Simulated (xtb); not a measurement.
# CuPHOF3 (Cu(PF3)(OH)) at GFN1-xTB

What is the energy change on altering one bond length of CuPHOF3 (Cu(PF3)(OH)) at GFN1-xTB? 

Program for the calculation: xtb 6.7.1.

19 further runs of the same task are left out: 19 set aside as unsound or not needed.

## Step 1: The molecule

CuPHOF3 has 7 atoms, charge 0, and is taken as a singlet. As SMILES, `[OH][Cu]<-[P](F)(F)F`. The shape comes from GFN2-xTB, which is rough for such elements, and wasn't checked as a minimum. This is one conformer, not always the lowest.

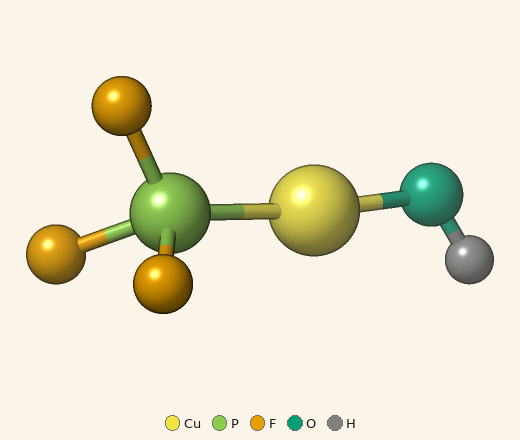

The structure, seen from a chosen angle (copper yellow, phosphorus green, fluorine amber, oxygen teal, hydrogen grey).

## Step 2: Energy and forces at GFN1-xTB

in.coord reads:

```
$coord angs
    -0.0241800     0.0299100    -1.0075400  Cu
    -0.0645700     0.0857200     1.1244800  P
    -0.6344500     1.3270900     1.9233800  F
     1.2618600    -0.0286800     1.9865200  F
    -0.8556800    -0.9926800     1.9780200  F
    -0.0892800     0.1167400    -2.7575000  O
     0.4063000    -0.5380900    -3.2473700  H
$end
```

On the command line:

```sh
$ xtb in.coord --json --grad --chrg 0 --gfn 1 > run.log
```

What it wrote, shortened:

```text
* xtb version 6.7.1
[...]
          :  # basis functions                  38          :
[...]
          :  # electrons                        44          :
[...]
          :  Hamiltonian                  GFN1-xTB          :
[...]
          :  net charge                          0          :
          :  unpaired electrons                  0          :
[...]
   *** convergence criteria satisfied after 11 iterations ***
[...]
         ::                     SUMMARY                     ::
         :::::::::::::::::::::::::::::::::::::::::::::::::::::
         :: total energy             -27.948102486793 Eh    ::
         :: gradient norm              0.032327735048 Eh/a0 ::
         :: HOMO-LUMO gap              2.748574401368 eV    ::
         ::.................................................::
         :: SCC energy               -28.002901436998 Eh    ::
         :: -> electrostatic           0.088857545654 Eh    ::
         :: repulsion energy           0.056765005348 Eh    ::
         :: dispersion energy         -0.001966055143 Eh    ::
         :: halogen bond corr.         0.000000000000 Eh    ::
         :: add. restraining           0.000000000000 Eh    ::
         :: total charge              -0.000000000000 e     ::
         :::::::::::::::::::::::::::::::::::::::::::::::::::::
[...]
        22        2.0000           -0.4086312             -11.1194 (HOMO)
        23                         -0.3076230              -8.3708 (LUMO)
[...]
     #   Z sym  total        # sym  WBO       # sym  WBO       # sym  WBO
 ---------------------------------------------------------------------------
     1  29 Cu   1.880 --     6 O    1.070     2 P    0.635
     2  15 P    4.465 --     3 F    1.275     4 F    1.265     5 F    1.265
                             1 Cu   0.635
     3   9 F    1.407 --     2 P    1.275
     4   9 F    1.398 --     2 P    1.265
     5   9 F    1.399 --     2 P    1.265
     6   8 O    1.973 --     1 Cu   1.070     7 H    0.864
     7   1 H    0.897 --     6 O    0.864
 ---------------------------------------------------------------------------
[...]
          | TOTAL ENERGY              -27.948102486793 Eh   |
          | GRADIENT NORM               0.032327735048 Eh/α |
          | HOMO-LUMO GAP               2.748574401368 eV   |
           -------------------------------------------------
[...]
```

Standard error:

```text
normal termination of xtb
```

Wall time 0.025 s (1 thread of AMD EPYC 9R45 (Zen 5), shared host).

## Step 3: The distorted shape at the same level

coord reads:

```
$coord angs
    -0.0181220     0.0215390    -1.3273400  Cu
    -0.0645700     0.0857200     1.1244800  P
    -0.6344500     1.3270900     1.9233800  F
     1.2618600    -0.0286800     1.9865200  F
    -0.8556800    -0.9926800     1.9780200  F
    -0.0832220     0.1083690    -3.0773000  O
     0.4123580    -0.5464610    -3.5671700  H
$end
```

On the command line:

```sh
$ xtb -c 0 --gfn 1 --grad --json -P 1 -- coord > out.txt
```

What it wrote, shortened:

```text
* xtb version 6.7.1
[...]
          :  # basis functions                  38          :
[...]
          :  # electrons                        44          :
[...]
          :  Hamiltonian                  GFN1-xTB          :
[...]
          :  net charge                          0          :
          :  unpaired electrons                  0          :
[...]
   *** convergence criteria satisfied after 11 iterations ***
[...]
         ::                     SUMMARY                     ::
         :::::::::::::::::::::::::::::::::::::::::::::::::::::
         :: total energy             -27.939184758412 Eh    ::
         :: gradient norm              0.040005419109 Eh/a0 ::
         :: HOMO-LUMO gap              2.442813564689 eV    ::
         ::.................................................::
         :: SCC energy               -27.983663840379 Eh    ::
         :: -> electrostatic           0.089049515671 Eh    ::
         :: repulsion energy           0.046370459348 Eh    ::
         :: dispersion energy         -0.001891377381 Eh    ::
         :: halogen bond corr.         0.000000000000 Eh    ::
         :: add. restraining           0.000000000000 Eh    ::
         :: total charge              -0.000000000000 e     ::
         :::::::::::::::::::::::::::::::::::::::::::::::::::::
[...]
        22        2.0000           -0.4030593             -10.9678 (HOMO)
        23                         -0.3132875              -8.5250 (LUMO)
[...]
     #   Z sym  total        # sym  WBO       # sym  WBO       # sym  WBO
 ---------------------------------------------------------------------------
     1  29 Cu   1.600 --     6 O    1.084     2 P    0.373
     2  15 P    4.273 --     3 F    1.300     4 F    1.292     5 F    1.292
                             1 Cu   0.373
     3   9 F    1.421 --     2 P    1.300
     4   9 F    1.413 --     2 P    1.292
     5   9 F    1.414 --     2 P    1.292
     6   8 O    1.974 --     1 Cu   1.084     7 H    0.865
     7   1 H    0.898 --     6 O    0.865
 ---------------------------------------------------------------------------
[...]
          | TOTAL ENERGY              -27.939184758412 Eh   |
          | GRADIENT NORM               0.040005419109 Eh/α |
          | HOMO-LUMO GAP               2.442813564689 eV   |
           -------------------------------------------------
[...]
```

Standard error:

```text
normal termination of xtb
```

Wall time 0.021 s (1 thread of AMD EPYC 9R45 (Zen 5), shared host).

## Step 4: Outcome

Level: GFN1-xTB.

| quantity | value |
| --- | --- |
| first shape: total energy | -27.94810 Eh |
| first shape: dipole moment | 2.32 D |
| first shape: HOMO energy | -11.12 eV |
| first shape: LUMO energy | -8.37 eV |
| first shape: HOMO–LUMO gap | 2.75 eV |
| first shape: dispersion energy | -5.16 kJ/mol |
| first shape: largest force on an atom | 1.248 eV/Å |
| distorted shape: total energy | -27.93918 Eh |
| distorted shape: dipole moment | 2.77 D |
| distorted shape: HOMO energy | -10.97 eV |
| distorted shape: LUMO energy | -8.53 eV |
| distorted shape: HOMO–LUMO gap | 2.44 eV |
| distorted shape: dispersion energy | -4.97 kJ/mol |
| distorted shape: largest force on an atom | 1.739 eV/Å |
| energy change with the Cu1–P2 bond stretched from 2.133 to 2.453 Å | 0.243 eV |

**Reading.** With the Cu1–P2 bond stretched from 2.133 to 2.453 Å the energy rises by 0.24 eV (23.4 kJ/mol). The first shape isn't relaxed at this level, so the change isn't measured from a minimum. The largest force (first shape) is 1.25 eV/Å: the shape isn't a stationary point for this species at this level.
